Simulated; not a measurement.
# A Sr vacancy in perovskite SrTiO3, 39 atoms, charge −2, part 3 of 4

PAW. Earlier steps stand in the parts before.

## Step 4: Elastic band between the two sites

File in.yaml:

```yaml
crystal:
  lattice:
    - [7.782821, 0.000000, 0.000000]
    - [0.000000, 7.782821, 0.000000]
    - [0.000000, 0.000000, 7.782821]
  atoms:
    - { symbol: Sr, position: [0.003678, 0.003360, 0.003609] }
    - { symbol: Sr, position: [0.001087, 0.005736, 0.503585] }
    - { symbol: Sr, position: [0.005852, 0.503616, 0.000815] }
    - { symbol: Sr, position: [0.005513, 0.504877, 0.504549] }
    - { symbol: Sr, position: [0.503815, 0.001015, 0.005830] }
    - { symbol: Sr, position: [0.504690, 0.005296, 0.504988] }
    - { symbol: Sr, position: [0.504879, 0.504665, 0.005323] }
    - { symbol: Ti, position: [0.257224, 0.257179, 0.257134] }
    - { symbol: Ti, position: [0.257710, 0.258920, 0.751840] }
    - { symbol: Ti, position: [0.258807, 0.751936, 0.257421] }
    - { symbol: Ti, position: [0.258616, 0.753810, 0.751997] }
    - { symbol: Ti, position: [0.751962, 0.257635, 0.258965] }
    - { symbol: Ti, position: [0.752185, 0.258683, 0.753918] }
    - { symbol: Ti, position: [0.753702, 0.752024, 0.258628] }
    - { symbol: Ti, position: [0.753162, 0.753214, 0.753008] }
    - { symbol: O, position: [0.232557, 0.259270, 0.996133] }
    - { symbol: O, position: [0.254241, 0.225182, 0.496580] }
    - { symbol: O, position: [0.261314, 0.731877, 0.996617] }
    - { symbol: O, position: [0.226797, 0.765313, 0.497146] }
    - { symbol: O, position: [0.761155, 0.228865, 0.996334] }
    - { symbol: O, position: [0.740928, 0.254150, 0.497254] }
    - { symbol: O, position: [0.733846, 0.763488, 0.996945] }
    - { symbol: O, position: [0.770968, 0.738858, 0.497682] }
    - { symbol: O, position: [0.996361, 0.231957, 0.258658] }
    - { symbol: O, position: [0.996901, 0.261647, 0.732526] }
    - { symbol: O, position: [0.996549, 0.761024, 0.230027] }
    - { symbol: O, position: [0.997145, 0.732966, 0.762452] }
    - { symbol: O, position: [0.496806, 0.254118, 0.225850] }
    - { symbol: O, position: [0.497419, 0.226016, 0.764703] }
    - { symbol: O, position: [0.497365, 0.740372, 0.253110] }
    - { symbol: O, position: [0.497847, 0.771088, 0.739969] }
    - { symbol: O, position: [0.259057, 0.996074, 0.231612] }
    - { symbol: O, position: [0.229744, 0.996290, 0.761561] }
    - { symbol: O, position: [0.225782, 0.496522, 0.254543] }
    - { symbol: O, position: [0.253883, 0.497150, 0.739999] }
    - { symbol: O, position: [0.732522, 0.996569, 0.262325] }
    - { symbol: O, position: [0.763136, 0.996839, 0.732508] }
    - { symbol: O, position: [0.765024, 0.497075, 0.225619] }
    - { symbol: O, position: [0.739719, 0.497597, 0.771835] }
  symmetry: { detect: false }
kpoints:
  mp_grid: { grid: [1, 1, 1], shift: [0.25, 0.25, 0.25] }
hamiltonian:
  xc: pbesol
total_charge: -2
scf:
  occupations: { method: fermi_dirac, width: 0.01 }
neb:
  images: 5
  f_tol: 0.06
  max_iterations: 90
  relax_end_points: true
  final_atoms:
    - { symbol: Sr, position: [0.003678, 0.003360, 0.003609] }
    - { symbol: Sr, position: [0.001087, 0.005736, 0.503585] }
    - { symbol: Sr, position: [0.005852, 0.503616, 0.000815] }
    - { symbol: Sr, position: [0.500000, 0.500000, 0.500000] }
    - { symbol: Sr, position: [0.503815, 0.001015, 0.005830] }
    - { symbol: Sr, position: [0.504690, 0.005296, 0.504988] }
    - { symbol: Sr, position: [0.504879, 0.504665, 0.005323] }
    - { symbol: Ti, position: [0.257224, 0.257179, 0.257134] }
    - { symbol: Ti, position: [0.257710, 0.258920, 0.751840] }
    - { symbol: Ti, position: [0.258807, 0.751936, 0.257421] }
    - { symbol: Ti, position: [0.258616, 0.753810, 0.751997] }
    - { symbol: Ti, position: [0.751962, 0.257635, 0.258965] }
    - { symbol: Ti, position: [0.752185, 0.258683, 0.753918] }
    - { symbol: Ti, position: [0.753702, 0.752024, 0.258628] }
    - { symbol: Ti, position: [0.753162, 0.753214, 0.753008] }
    - { symbol: O, position: [0.232557, 0.259270, 0.996133] }
    - { symbol: O, position: [0.254241, 0.225182, 0.496580] }
    - { symbol: O, position: [0.261314, 0.731877, 0.996617] }
    - { symbol: O, position: [0.226797, 0.765313, 0.497146] }
    - { symbol: O, position: [0.761155, 0.228865, 0.996334] }
    - { symbol: O, position: [0.740928, 0.254150, 0.497254] }
    - { symbol: O, position: [0.733846, 0.763488, 0.996945] }
    - { symbol: O, position: [0.770968, 0.738858, 0.497682] }
    - { symbol: O, position: [0.996361, 0.231957, 0.258658] }
    - { symbol: O, position: [0.996901, 0.261647, 0.732526] }
    - { symbol: O, position: [0.996549, 0.761024, 0.230027] }
    - { symbol: O, position: [0.997145, 0.732966, 0.762452] }
    - { symbol: O, position: [0.496806, 0.254118, 0.225850] }
    - { symbol: O, position: [0.497419, 0.226016, 0.764703] }
    - { symbol: O, position: [0.497365, 0.740372, 0.253110] }
    - { symbol: O, position: [0.497847, 0.771088, 0.739969] }
    - { symbol: O, position: [0.259057, 0.996074, 0.231612] }
    - { symbol: O, position: [0.229744, 0.996290, 0.761561] }
    - { symbol: O, position: [0.225782, 0.496522, 0.254543] }
    - { symbol: O, position: [0.253883, 0.497150, 0.739999] }
    - { symbol: O, position: [0.732522, 0.996569, 0.262325] }
    - { symbol: O, position: [0.763136, 0.996839, 0.732508] }
    - { symbol: O, position: [0.765024, 0.497075, 0.225619] }
    - { symbol: O, position: [0.739719, 0.497597, 0.771835] }
```

Launch:

```sh
> dft run in.yaml --threads 4 --pin off --max-ram 42750MiB --runs-dir r --events-out ev --progress --plain --backend cuda --devices 0, --max-vram 37GiB
```

Output:

```text
Pseudopotentials: kind: paw
Functional definition: PBEsol
  exchange = pbesol_x
  correlation = pbesol_c
parallel-image band execution: 3 concurrent image workers
NEB image 0
Crystal: 39 atoms, lattice volume = 471.423 Å³
Basis set: ecut = 420 eV, 9171 PW (Γ), exchange–correlation on 108×108×108 points (8 copies of the dense FFT grid, shifted against one another)
Bands: 195, of which v1, the nominal top of the filled ones, is band 156 counted from 1 (155 counted from 0)
Symmetry: 1 space group operations
k-points: 1
Non-local potential: Sr, projectors of the file, l = 0: 3, l = 1: 2, l = 2: 2
Non-local potential: Ti, projectors of the file, l = 0: 3, l = 1: 2, l = 2: 3, l = 3: 1
Non-local potential: O, projectors of the file, l = 0: 2, l = 1: 2, l = 2: 1
PAW form: soft (Blöchl's): semilocal exchange-correlation on the pseudo side does not see the compensation charge
PAW frozen core: Sr, regenerated for the run's functional, and the local potential with it (the file was generated under x = pbe(κ = 0.804, μ = 0.2195149727645171), c = pbe(β = 0.06672455060314922))
PAW frozen core: Ti, regenerated for the run's functional, and the local potential with it (the file was generated under x = pbe(κ = 0.804, μ = 0.2195149727645171), c = pbe(β = 0.06672455060314922))
PAW frozen core: O, regenerated for the run's functional, and the local potential with it (the file was generated under x = pbe(κ = 0.804, μ = 0.2195149727645171), c = pbe(β = 0.06672455060314922))
PAW one-centre angular grid: Sr, 110 points (default); XC on 64 Gauss nodes
PAW one-centre angular grid: Ti, 590 points (default); XC on 64 Gauss nodes
PAW one-centre angular grid: O, 110 points (default); XC on 64 Gauss nodes
Initial density: superposition of atomic densities (neutral atoms scaled as one to the charged cell's electrons: chi_scale 0, normalization atom), corrected by the library's trained network
Initial wavefunctions: pseudopotential atomic-orbital guess
Functional: x = pbesol(κ = 0.804, μ = 0.12345679012345678), c = pbesol(β = 0.046)
SCF iter   1: F=—  HF=-57739.667859 eV  |F-HF|=—  |Δ(HF+E_count)|=         —  Δρ=2.29e-2  dr2=1.81e0  ethr=1.77e-3  ⟨swp⟩=7.0  Hψ=875  notcnv=0  defer=7
preconditioner: auto → Resta (q_TF=auto, 2.547 Å⁻¹)  ε∞=5.7  [insulator: Δε(μ)=2.895 eV  Ē_g=12.080 eV  σ=0.010 eV  W_gap=1.00  n_scr=122 (ndim 8)  ℏωp=26.2 eV  f_vac=0.034  D(μ)=0.00/eV (n_scr^D=0)  ε∞_Penn≈5.7]
SCF iter   2: F=—  HF=-57739.125905 eV  |F-HF|=—  |Δ(HF+E_count)|=   5.42e-1  Δρ=6.55e-3  dr2=2.41e-1  ethr=5.80e-4  ⟨swp⟩=2.0  Hψ=303  notcnv=0  defer=33
[... 8 lines of SCF cycles left out ...]
SCF iter  11: F=—  HF=-57739.072842 eV  |F-HF|=—  |Δ(HF+E_count)|=   9.65e-7  Δρ=1.09e-5  dr2=5.46e-7  ethr=2.52e-10  ⟨swp⟩=2.0  Hψ=279  notcnv=0  defer=33
SCF iter  12: F=-57739.072842 eV  HF=-57739.072842 eV  |F-HF|=4.47e-8  |Δ(HF+E_count)|=   1.39e-7  Δρ=2.56e-6  dr2=2.93e-8  ethr=3.21e-11  ⟨swp⟩=3.0  Hψ=735  notcnv=0
SCF 1 converged in 12 iterations: F = -57739.072842 eV  dr2 = 2.93e-8
NSCF: frozen V_eff on 1 k-points
NEB image 6
[... 7 lines left out ...]
NSCF: frozen V_eff on 1 k-points
NEB end point (image 0): max|allowed force component| = 1.389e-2 eV/Å (the criterion of neb.relax_end_points is 1.200e-2)
NEB end point (image 6): max|allowed force component| = 2.363e0 eV/Å (the criterion of neb.relax_end_points is 1.200e-2)
NEB image 0, for its relaxation
[... 2 lines left out ...]
[... from here the SCF cycle lines were not kept, up to the last twenty ...]
[... 1 line left out ...]
NEB image 0, for its relaxation
[... 1 line left out ...]
NEB image 0, for its relaxation
NEB image 0
NSCF: frozen V_eff on 1 k-points
NEB end point (image 0): relaxed in 13 SCF iterations, 0.000104 eV lower, largest move of an atom 0.002 Å; not tested for a saddle point
NEB image 6, for its relaxation
[... 1 line left out ...]
NEB image 6, for its relaxation
[... 1 line left out ...]
NEB image 6, for its relaxation
[... 1 line left out ...]
NEB image 6, for its relaxation
[... 1 line left out ...]
NEB image 6, for its relaxation
[... 1 line left out ...]
NEB image 6
[... 1 line left out ...]
NSCF: frozen V_eff on 1 k-points
NEB end point (image 6): relaxed in 45 SCF iterations, 1.233587 eV lower, largest move of an atom 0.139 Å; not tested for a saddle point
NEB image 1
[... 1 line left out ...]
NEB image 2
[... 1 line left out ...]
NEB image 3
[... 1 line left out ...]
NEB image 4
[... 1 line left out ...]
NEB image 5
[... from here on, the SCF cycles and remarks between the steps are left out, and one step in 2 is shown ...]
NEB iter   1: max|band force component| = 1.076e1 eV/Å  barrier→ = 8.6853 eV  barrier← = 8.6854 eV  Δτ_max = 0.2000 Å  (93 SCF iters)
NEB iter   2: max|band force component| = 2.944e0 eV/Å  barrier→ = 5.3006 eV  barrier← = 5.3007 eV  Δτ_max = 0.1448 Å  (60 SCF iters)
NEB iter   4: max|band force component| = 6.368e-1 eV/Å  barrier→ = 4.1243 eV  barrier← = 4.1243 eV  Δτ_max = 0.0449 Å  (46 SCF iters)
NEB iter   6: max|band force component| = 1.045e-1 eV/Å  barrier→ = 4.0389 eV  barrier← = 4.0390 eV  CI = image 3  Δτ_max = 0.0478 Å  (44 SCF iters)
NEB iter   8: max|band force component| = 1.118e-1 eV/Å  barrier→ = 4.0066 eV  barrier← = 4.0066 eV  CI = image 3  Δτ_max = 0.0240 Å  (44 SCF iters)
NEB iter  10: max|band force component| = 8.926e-2 eV/Å  barrier→ = 3.9953 eV  barrier← = 3.9953 eV  CI = image 3  Δτ_max = 0.0120 Å  (39 SCF iters)
NEB iter  12: max|band force component| = 8.937e-2 eV/Å  barrier→ = 3.9915 eV  barrier← = 3.9915 eV  CI = image 3  Δτ_max = 0.0239 Å  (35 SCF iters)
NEB iter  14: max|band force component| = 5.825e-2 eV/Å  barrier→ = 3.9891 eV  barrier← = 3.9891 eV  CI = image 3  Δτ_max = 0.0087 Å  (7 SCF iters)
NEB iter  16: max|band force component| = 5.076e-2 eV/Å  barrier→ = 3.9877 eV  barrier← = 3.9878 eV  CI = image 3  Δτ_max = 0.0087 Å  (40 SCF iters)
NEB iter  18: max|band force component| = 5.166e-2 eV/Å  barrier→ = 3.9867 eV  barrier← = 3.9868 eV  CI = image 3  Δτ_max = 0.0094 Å  (33 SCF iters)
NEB iter  20: max|band force component| = 5.130e-2 eV/Å  barrier→ = 3.9858 eV  barrier← = 3.9859 eV  CI = image 3  Δτ_max = 0.0093 Å  (37 SCF iters)
NEB iter  22: max|band force component| = 6.368e-2 eV/Å  barrier→ = 3.9852 eV  barrier← = 3.9852 eV  CI = image 3  Δτ_max = 0.0159 Å  (37 SCF iters)
NEB iter  24: max|band force component| = 5.064e-2 eV/Å  barrier→ = 3.9840 eV  barrier← = 3.9840 eV  CI = image 3  CI's point: of a kind that is not told: the force calls were inconclusive, a negative curvature could not be distinguished from the path's own, the only one lies far off the path, or fixed occupations may fill a level only in part  Δτ_max = 0.0000 Å  (465 SCF iters)
SCF converged after 6 iterations
Free energy (F): -57735.088976 eV
Harris-Foulkes:  -57735.088976 eV  (|F-HF|=5.25e-9)
Internal energy: -57735.088976 eV  (E = F + TS)
E sigma→0 (E₀):  -57735.088976 eV
Fermi energy:    10.199845 eV
--- Per-component energies (eV) ---
  E_band       = -1804.181636
  E_kinetic    = 8176.246858
  E_local      = -20347.951659  (includes V_loc(G=0)·N_el)
  E_nonlocal   = 2624.257276
  E_hartree    = 7324.180312
  E_xc         = -3776.456255
  E_vxc        = -4416.433071  (∫ρ·V_xc dr)
  E_paw        = -30333.808594  (= ΣΔE_a)
  E_vpaw       = -2488.722496  (= ΣTr[D̂ρ^β])
  E_aug_tail   = 0.059492  (compensation charges beyond the density's cutoff)
  E_ewald      = -21404.518823
  E_core_change = 2.902416  (= ΣΔE_core)
  E_smearing   = -0.000000  (= −TS)
  E_closure    = 0.000000  (closes the sum)
  E_deformation_potential = -39.363806  (in the stress; not in F)
  Σ components = -57735.088976   (vs F -57735.088976, Δ=0.00e0)
--- Forces (eV/Å), atoms counted from 1 ---
  atom   1  Sr     0.00350839     0.00116429     0.00185410
  atom   2  Sr     0.00061376    -0.00316302    -0.00191460
[... 6 atoms left out ...]
  atom   9  Ti     0.00296304    -0.00093833     0.00515790
[... 1 atom left out ...]
  atom  11  Ti     0.00799395     0.00477549     0.00166694
[... 2 atoms left out ...]
  atom  14  Ti     0.01102055     0.00253470     0.00113769
  atom  15  Ti     0.00497829     0.00279145    -0.00507386
[... 2 atoms left out ...]
  atom  18  O     -0.01545635    -0.00022425     0.00073259
  atom  19  O      0.00226407     0.00035046    -0.00102589
[... 3 atoms left out ...]
  atom  23  O     -0.00734956    -0.00172800    -0.00067934
[... 2 atoms left out ...]
  atom  26  O     -0.00483854     0.00091932     0.00694133
  atom  27  O     -0.00056745    -0.00390424    -0.00859002
  atom  28  O      0.00109175     0.00131866     0.00186613
  atom  29  O     -0.00002778    -0.00123811    -0.00246582
  atom  30  O      0.00053204    -0.00165627    -0.00541624
  atom  31  O     -0.00287248    -0.00183774     0.00400726
[... 2 atoms left out ...]
  atom  34  O     -0.00103080     0.00043428     0.00027169
  atom  35  O      0.00078761     0.00057041     0.00054332
[... 3 atoms left out ...]
  atom  39  O     -0.00161429    -0.00315086    -0.00086351
  max |Σ_I F_I| component: 1.31e-4 eV/Å
--- Band table (eV) ---
[... 1 line left out ...]
--- NEB band (7 images, 24 band iterations, 1309 SCF iterations, 58 more in tests of the images' electronic states and relaxations of end points) ---
  forward barrier  = 3.983969 eV
  backward barrier = 3.984012 eV
  lagrangian_above_aufbau_ev (what the smearing adds, to first order; not taken off the barriers): saddle image -0.000000 eV, end points -0.000000 and -0.000000 eV
  climbing image's point = of a kind that is not told: the force calls were inconclusive, a negative curvature could not be distinguished from the path's own, the only one lies far off the path, or fixed occupations may fill a level only in part (lowest curvatures found: -7.18 and -0.02 eV/Å²)
  energies are F+E_penalty+E_count in eV, relative to image 0
  image     s (Å)  Δ vs image 0  max|band force component| (eV/Å)
      0    0.0000      0.000000                                 —
      1    0.8208      0.345738                          3.720e-2
      2    1.6414      2.198815                          4.127e-2
  *   3    2.4623      3.983969                          1.546e-2
      4    3.2341      2.385909                          4.527e-2
      5    4.0056      0.477733                          5.064e-2
      6    4.7772     -0.000043                                 —
  climbing-image geometry (image 3):
  cell:  # Å, volume = 471.4234 Å³
    - [7.782821, 0.0, 0.0]
    - [0.0, 7.782821, 0.0]
    - [0.0, 0.0, 7.782821]
  atoms:
    - { symbol: Sr, position: [-0.0179099717717233, 0.0007572637830421717, 0.009009995399311828] }
    - { symbol: Sr, position: [-0.00316493323769426, 0.011271438510469658, 0.5039373669800582] }
[... 16 atoms left out ...]
    - { symbol: O, position: [0.2398681020435556, 0.7965415719856765, 0.49219005869339516] }
[... 3 atoms left out ...]
    - { symbol: O, position: [0.7543121599098741, 0.7590030167563726, 0.4986533198265214] }
[... 4 atoms left out ...]
    - { symbol: O, position: [0.4981547215936275, 0.2508750576305432, 0.21596584439760905] }
    - { symbol: O, position: [0.49042142758590745, 0.21359214531969614, 0.7693872054392943] }
    - { symbol: O, position: [0.4954891176918525, 0.7388172830121935, 0.2510378214392381] }
    - { symbol: O, position: [0.4890475494023149, 0.77819736554141, 0.7446513873455833] }
[... 2 atoms left out ...]
    - { symbol: O, position: [0.24012599090179923, 0.4901938456317151, 0.21874343154863382] }
    - { symbol: O, position: [0.26991158741678783, 0.48956388569350034, 0.7970096604878226] }
[... 3 atoms left out ...]
    - { symbol: O, position: [0.7187095532429216, 0.4989759395500953, 0.7584477029677099] }
```

It took 47 s on 1 × NVIDIA H100 80GB HBM3 with 4 threads of AMD EPYC 7R13, shared host; peak host memory 1.6 GiB.

Images of the final band:

```csv
image,path (Å),energy (eV),Sr4: x,y,z (Å)
0,0.00,0.000,0.042,3.929,3.928
1,0.82,0.346,0.493,3.914,3.928
2,1.64,2.199,1.214,3.910,3.984
3,2.46,3.984,2.008,3.953,3.980
4,3.23,2.386,2.750,3.962,3.934
5,4.01,0.478,3.436,3.946,3.921
6,4.78,0.000,3.936,3.928,3.928
```

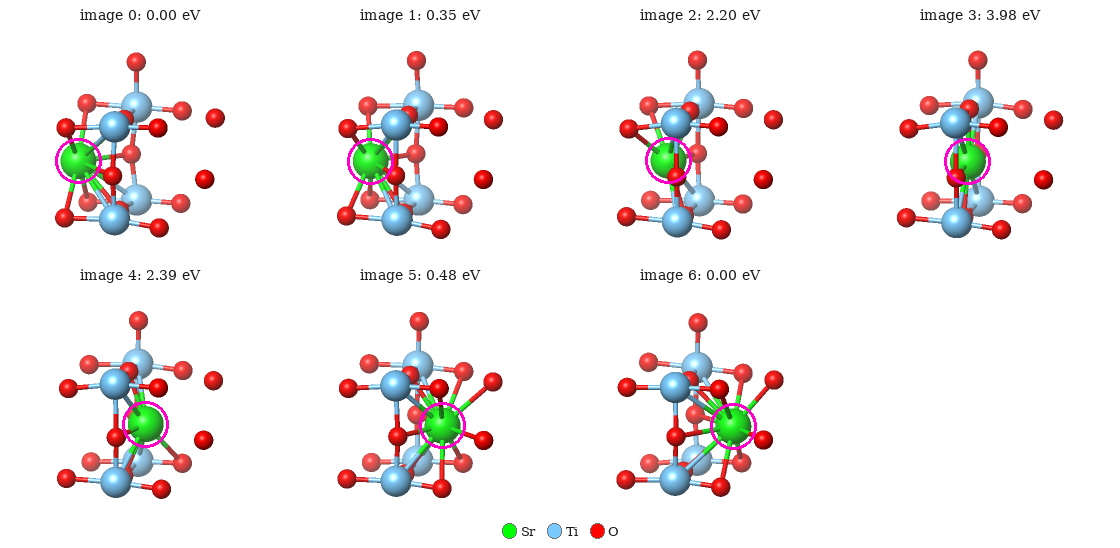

The atoms about the path in each image; Sr4 is ringed.

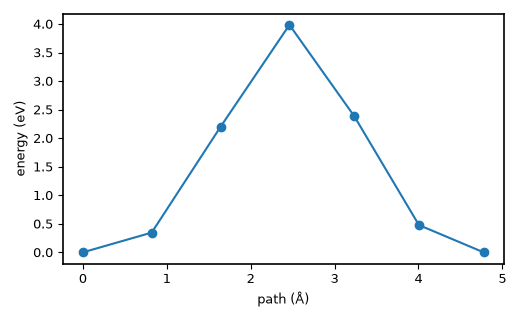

Energy along the path.

At the highest image the nearest atoms to Sr4 are O35 at 2.23 Å, O19 at 2.26 Å, O34 at 2.29 Å, O17 at 2.29 Å, Ti11 at 2.87 Å.

The barrier read from these images is 3.98 eV, at the single k point (¼, ¼, ¼) in a cell of 39 atoms; the order of the top was left open.

(Part 3 of 4 ends here.)
